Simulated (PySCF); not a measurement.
Input file:

```
{"job": {"kind": "nmr", "xc": "PBE0", "basis": "pcSseg-1"}, "charge": 0, "multiplicity": 1}
N      2.845197    -0.216253    -1.040287
Si     1.651839    -0.528635     0.173830
C     -0.001061    -0.615591    -0.797590
N     -1.148376    -0.129002    -0.034344
Si    -2.637467    -0.955677    -0.337843
Si    -1.032308     1.423263     0.764473
Si     1.172916     1.335160     1.449470
H      2.848896    -0.775789    -1.879450
H      3.793875    -0.047238    -0.748307
H      1.839388    -1.830324     0.855274
H      0.095489    -0.038699    -1.726795
H     -0.203506    -1.644057    -1.103676
H     -2.372198    -2.387129    -0.153035
H     -3.603996    -0.459559     0.632338
H     -3.120236    -0.734233    -1.708230
H     -1.375604     2.504278    -0.181767
H     -2.096353     1.409871     1.771139
H      1.365193     1.160511     2.898499
H      1.968509     2.538354     1.158840
```

Run with:

```sh
OMP_NUM_THREADS=1 python probes_run.py task.json out
```

Geometry: GFN2-xTB.

The calculation used PBE0/pcSseg-1, SCF density, gas phase, non-relativistic in PySCF 2.14.0.

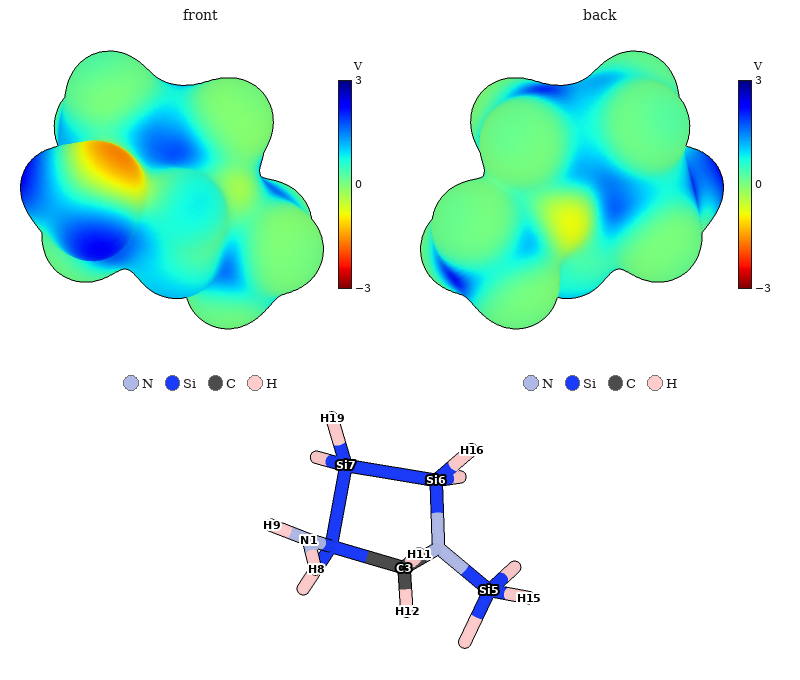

CH$_{12}$N$_{2}$Si$_{4}$. The electrostatic potential painted on the density surface at 0.004 e/bohr³, seen from the front and from behind; red is negative and blue positive. The bare structure is drawn below in the same view.

> Describe the electrostatic potential map.

The most negative region (about −1.5 V, or −35 kcal/mol for a unit charge) lies over N1, the most positive (about +2.2 V, or +51 kcal/mol for a unit charge) over H8 and H9. N1 is a likely acceptor of a hydrogen bond.

The PBE0/pcSseg-1 NMR shielding run behind this (19 atoms in its input) took 38 s of wall time on one thread of Intel Xeon 6975P-C, with a peak memory of 0.92 GiB. The host was shared with other jobs, which can slow a run.
